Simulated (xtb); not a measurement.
# C2H7BN2 (SMILES B/C=N/CN) at GFN2-xTB (ddCOSMO methanol)

Wanted: a geometry optimisation of C2H7BN2. 

The calculation is run with xtb 6.7.1.

4 further runs of the same task are left out: 4 set aside as unsound or not needed.

## (1) The molecule

C2H7BN2 has 12 atoms, charge 0, and is taken as a singlet. SMILES: `B/C=N/CN`. The run starts from this shape.

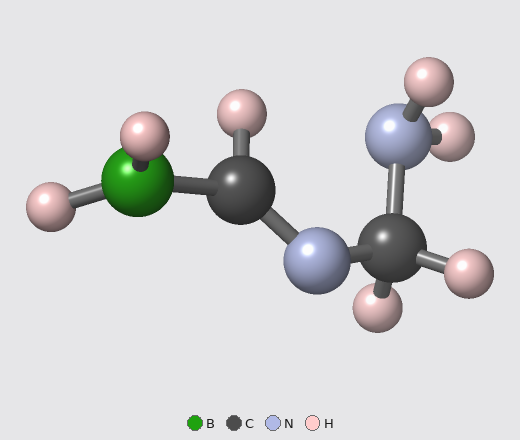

Viewed from a chosen angle; boron green, carbon dark grey, nitrogen light blue, hydrogen pink.

## (2) A geometry optimisation at GFN2-xTB (ddCOSMO methanol)

Contents of .CHRG:

```
0
```

Contents of .UHF:

```
0
```

Contents of geom.xyz:

```xyz
12
start
B     -2.182828    -0.568270     0.435679
C     -0.709578    -0.266500     0.143339
N      0.309092    -0.064310     0.853869
C      1.398590     0.168360     0.359570
N      1.372960     0.455270    -1.067670
H     -2.941558     0.313080     0.548969
H     -2.556358    -1.674490     0.401469
H     -0.605768    -0.236630    -0.965771
H      2.015050    -0.724280     0.520800
H      1.832870     0.982590     0.966830
H      0.990270     1.380780    -1.233440
H      2.308140     0.425630    -1.453250
```

The run is started by

```console
$ xtb geom.xyz --wbo --cosmo methanol --opt loose | tee geom.out
```

The log of the run:

```text
* xtb version 6.7.1
[...]
      * Solvation model:               COSMO
        Solvent                        methanol
[...]
        Solvent mass                       3.2040E+01 g/mol
[...]
          :  # basis functions                  27          :
[...]
          :  # electrons                        28          :
[...]
          :  Hamiltonian                  GFN2-xTB          :
[...]
          :  net charge                          0          :
          :  unpaired electrons                  0          :
[...]
   *** convergence criteria satisfied after 13 iterations ***
[...]
   *** GEOMETRY OPTIMIZATION CONVERGED AFTER 6 ITERATIONS ***
[...]
   *** convergence criteria satisfied after 3 iterations ***
[...]
         ::                     SUMMARY                     ::
         :::::::::::::::::::::::::::::::::::::::::::::::::::::
         :: total energy             -14.880936977960 Eh    ::
         :: w/o Gsasa/hb/shift       -14.866116185322 Eh    ::
         :: gradient norm              0.001730709133 Eh/a0 ::
         :: HOMO-LUMO gap              2.810858552589 eV    ::
         ::.................................................::
         :: SCC energy               -15.071148084279 Eh    ::
         :: -> isotropic ES            0.038775648318 Eh    ::
         :: -> anisotropic ES          0.005387673318 Eh    ::
         :: -> anisotropic XC          0.014703739395 Eh    ::
         :: -> dispersion             -0.005663086264 Eh    ::
         :: -> Gsolv                  -0.017338625053 Eh    ::
         ::    -> Gelec               -0.002517832416 Eh    ::
         ::    -> Gsasa               -0.014820792637 Eh    ::
         ::    -> Ghb                  0.000000000000 Eh    ::
         ::    -> Gshift               0.000000000000 Eh    ::
[...]
        14        2.0000           -0.3630778              -9.8798 (HOMO)
        15                         -0.2597806              -7.0690 (LUMO)
[...]
     #   Z          covCN         q      C6AA      α(0)
     1   5          2.783     0.228    17.892     7.072
     2   6          2.763     0.007    27.854     8.643
     3   7          1.820    -0.266    27.756     7.806
     4   6          3.690     0.094    19.202     6.271
     5   7          2.628    -0.362    29.334     8.044
     6   1          0.940    -0.057     4.272     3.231
     7   1          0.940    -0.057     4.268     3.230
     8   1          0.921     0.055     2.260     2.351
     9   1          0.924     0.042     2.421     2.433
    10   1          0.923     0.017     2.776     2.605
    11   1          0.860     0.148     1.418     1.865
    12   1          0.860     0.152     1.389     1.846
[...]
     #   Z sym  total        # sym  WBO       # sym  WBO       # sym  WBO
 ---------------------------------------------------------------------------
     1   5      3.153 --     2      1.069     6      0.964     7      0.964
     2   6      3.936 --     3      1.898     1      1.069     8      0.881
     3   7      3.081 --     2      1.898     4      1.024
     4   6      3.984 --     3      1.024     5      1.013     9      0.954
                            10      0.953
     5   7      3.015 --     4      1.013    11      0.965    12      0.962
     6   1      0.997 --     1      0.964
     7   1      0.996 --     1      0.964
     8   1      0.997 --     2      0.881
     9   1      0.998 --     4      0.954
    10   1      0.999 --     4      0.953
    11   1      0.978 --     5      0.965
    12   1      0.977 --     5      0.962
[...]
molecular dipole:
                 x           y           z       tot (Debye)
 q only:       -0.071       0.124      -0.350
   full:        0.271       0.426      -0.663       2.118
molecular quadrupole (traceless):
[...]
          | TOTAL ENERGY              -14.880936977960 Eh   |
          | GRADIENT NORM               0.001730709133 Eh/α |
          | HOMO-LUMO GAP               2.810858552589 eV   |
           -------------------------------------------------
[...]
```

Standard error:

```text
normal termination of xtb
```

It also wrote xtbopt.xyz:

```text
12
 energy: -14.880936977960 gnorm: 0.001730709133 xtb: 6.7.1 (unknown-commit)
B           -2.28849486749465       -0.59564755834554        0.44963941881651
C           -0.81085099798423       -0.29174463168361        0.16860088553533
N            0.20002933162545       -0.09316479476866        0.89608573733596
C            1.49207764230549        0.18747009233207        0.32664623455552
N            1.48303355058117        0.47691336984055       -1.10140999912553
H           -3.04320403596510        0.28629643190525        0.57237648365974
H           -2.65586409606188       -1.70304745892132        0.42482926549961
H           -0.68592665479507       -0.25188950520341       -0.93558624083105
H            2.11130657277873       -0.70141083648709        0.49345265582469
H            1.91317869958843        1.00337870583416        0.93956810160195
H            1.08513407116825        1.39647501361605       -1.26561794998256
H            2.43046278425343        0.47760117188156       -1.45819059289017
```

Wall time 0.49 s (1 thread of Arm Neoverse V1, shared host).

Step by step:

| step | energy from the first frame kept (eV) |
| --- | --- |
| 0 | 0.0000 |
| 1 | -1.0214 |
| 2 | -1.1637 |
| 3 | -1.2032 |
| 4 | -1.2071 |
| 5 | -1.2076 |

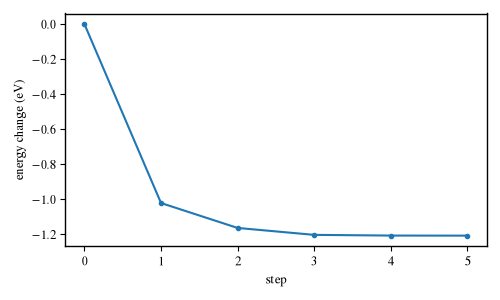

Energy along the run.

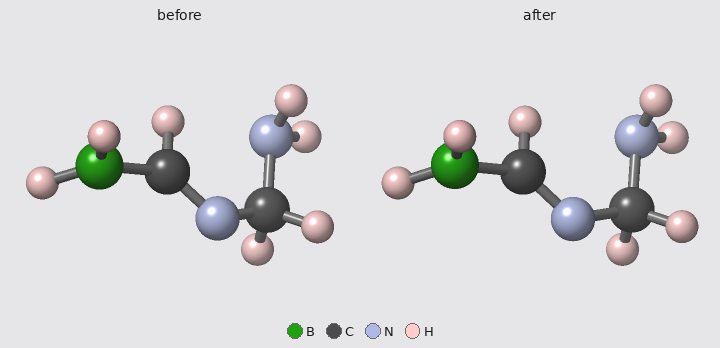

Before and after, at one scale.

After the run. Bond lengths: B1–C2 1.535 Å, C2–N3 1.261 Å, N3–C4 1.440 Å, C4–N5 1.457 Å, B1–H6 1.167 Å, B1–H7 1.167 Å, C2–H8 1.112 Å, C4–H9 1.096 Å, C4–H10 1.104 Å, N5–H11 1.015 Å, N5–H12 1.012 Å. Some angles: B1–C2–N3 134.2°, C2–N3–C4 121.5°, N3–C4–N5 114.9°, B1–C2–H8 107.3°, N3–C2–H8 118.5°, C2–B1–H6 119.5°, C2–B1–H7 119.2°, N3–C4–H9 106.8°, N3–C4–H10 105.5°, N5–C4–H9 108.3°.

## (3) Results

Level: GFN2-xTB (ddCOSMO methanol).

| quantity | value |
| --- | --- |
| total energy at the end | -14.88094 Eh |
| dipole moment | 2.12 D |
| HOMO energy | -9.88 eV |
| LUMO energy | -7.07 eV |
| HOMO–LUMO gap | 2.81 eV |
| dispersion energy | -14.87 kJ/mol |
| solvent term in the energy | -45.5 kJ/mol |
| mean polarisability (D4 model) | 55.4 bohr³ |

At the final geometry: Bond lengths: B1–C2 1.535 Å, C2–N3 1.261 Å, N3–C4 1.440 Å, C4–N5 1.457 Å, B1–H6 1.167 Å, B1–H7 1.167 Å, C2–H8 1.112 Å, C4–H9 1.096 Å, C4–H10 1.104 Å, N5–H11 1.015 Å, N5–H12 1.012 Å. Some angles: B1–C2–N3 134.2°, C2–N3–C4 121.5°, N3–C4–N5 114.9°, B1–C2–H8 107.3°, N3–C2–H8 118.5°, C2–B1–H6 119.5°, C2–B1–H7 119.2°, N3–C4–H9 106.8°, N3–C4–H10 105.5°, N5–C4–H9 108.3°. The optimisation took 6 steps and changed the energy by -1.208 eV.
